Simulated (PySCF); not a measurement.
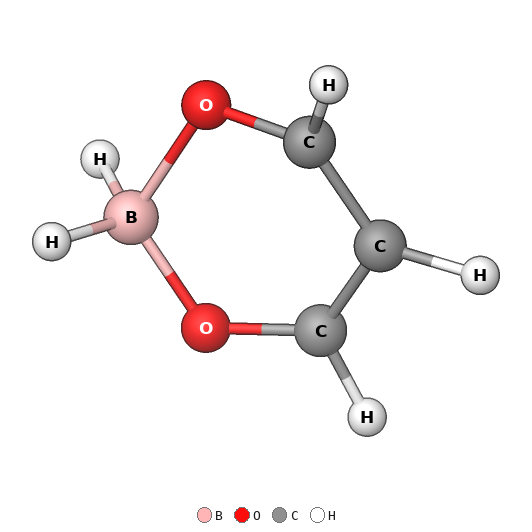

Geometry: a frame of a GFN2-xTB molecular-dynamics simulation, not a minimum. Level of theory: PBE0/def2-SVPD, gas phase (PySCF 2.14.0). Excitations: vertical, linear response.

Computed properties:

The species is C₃H₅BO₂ (`[BH2-]1OC=CC=[O+]1`).
- dipole moment: 4.67 D
- HOMO energy (Kohn–Sham orbital): −6.86 eV
- LUMO energy (Kohn–Sham orbital): −2.77 eV
- HOMO–LUMO gap: 4.09 eV
- mean static polarisability: 59.5 bohr³
- lowest vertical singlet excitation: 2.91 eV
- its oscillator strength: 0.019
- brightest of the 5 lowest singlets: 5.57 eV
- its oscillator strength: 0.08

Cost: the TDDFT PBE0/def2-SVPD run behind this (11 atoms in its input) took 12 s (wall time) on one thread of Arm Neoverse V2, with a peak memory of 0.72 GiB. The host was shared with other jobs.
